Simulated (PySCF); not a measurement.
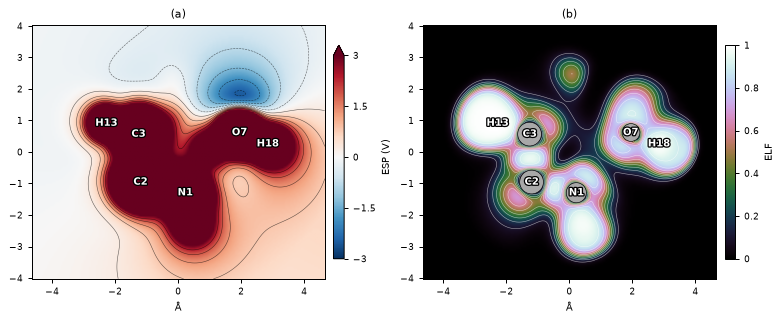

The picture shows: C$_{3}$H$_{11}$BN$_{2}$O$_{2}$ (SMILES NCC[C@H](N)B(O)O). (a) molecular electrostatic potential; (b) electron localisation function on the plane of atoms N1, C2 and C3. Grey discs cover the atomic cores in the ELF map.

Geometry: GFN2-xTB.

Theory: PBE0/pcSseg-1, SCF density, gas phase, non-relativistic (PySCF 2.14.0).

```xyz
19

N     0.9613   -1.1236    0.2990
C     1.6057    0.1854    0.3556
C     0.9076    1.0367   -0.6960
C    -0.5916    0.8623   -0.4040
N    -0.9099    1.6405    0.7997
B    -0.8507   -0.7323   -0.1876
O    -0.9807   -1.4846   -1.3643
O    -1.5902   -1.0894    0.9438
H     1.3047   -1.6719   -0.4820
H     1.0458   -1.6438    1.1638
H     1.3973    0.6221    1.3321
H     2.6887    0.1212    0.2007
H     1.2097    2.0797   -0.6159
H     1.1311    0.6650   -1.6958
H    -1.1609    1.2163   -1.2742
H    -1.5840    1.1304    1.3572
H    -1.3168    2.5366    0.5559
H    -1.3698   -2.3495   -1.2348
H    -1.9071   -1.9920    0.9394
```

**What does the map show?**

- The section cuts through N, C, O and H sites.
- C–N (1.46 Å): the ELF peaks at about 0.95 between the atoms: a shared electron pair.
- C–C (1.52 Å): the ELF peaks at about 0.95 between the atoms, as expected for a shared electron pair.
- O–H (0.96 Å): the ELF climbs to about 1 towards the hydrogen, as it does in any bond to H: a covalent bond by its length.
- C–H (1.09 Å): the ELF climbs to about 1 towards the hydrogen (an ordinary covalent bond to hydrogen).
- The ELF also peaks beside O7, away from the bonds: lone-pair regions.
- Outside the dense part of the molecule the potential is most negative (−2.5 V) near O7.

Cost: the PBE0/pcSseg-1 NMR shielding run behind this (19 atoms in its input) took 55 s of wall time on one thread of Arm Neoverse N1, with a peak memory of 0.86 GiB. The host was shared with other jobs, which can slow a run.
